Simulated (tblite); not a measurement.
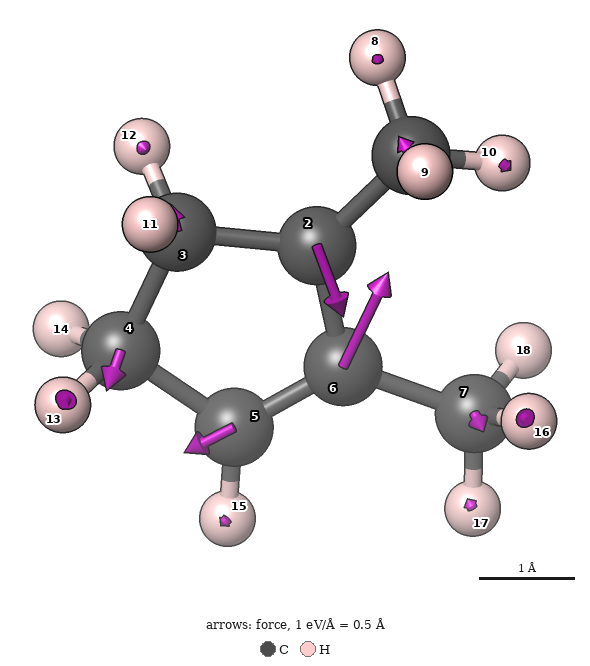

Starting geometry of C$_{7}$H$_{11}$ (multiplicity 2) with the computed forces as purple arrows. The picture is a ball-and-stick view, seen at a tilt.

Theory: GFN2-xTB geometry optimisation, gas phase (tblite 0.8.0). 

Q: Is this structure relaxed? If not, where do the atoms go?

A: It isn't relaxed: the largest force vector, on a C atom, is 2.42 eV/Å. The final displacements follow the starting forces only in part (cosine between the two patterns 0.48). The largest move after the best rigid fit is that of a C atom, 0.056 Å. By element the largest moves are C 0.056 Å, H 0.046 Å. Among the contacts that change: C–C 1.441 → 1.388 Å, C–C 1.338 → 1.377 Å, C–H 1.114 → 1.094 Å, C–C 1.520 → 1.539 Å. Over 23 geometry steps the energy falls by 2.54 kcal/mol. Cost: 0.1 s on 1 thread of Arm Neoverse V2, with other jobs on the host.
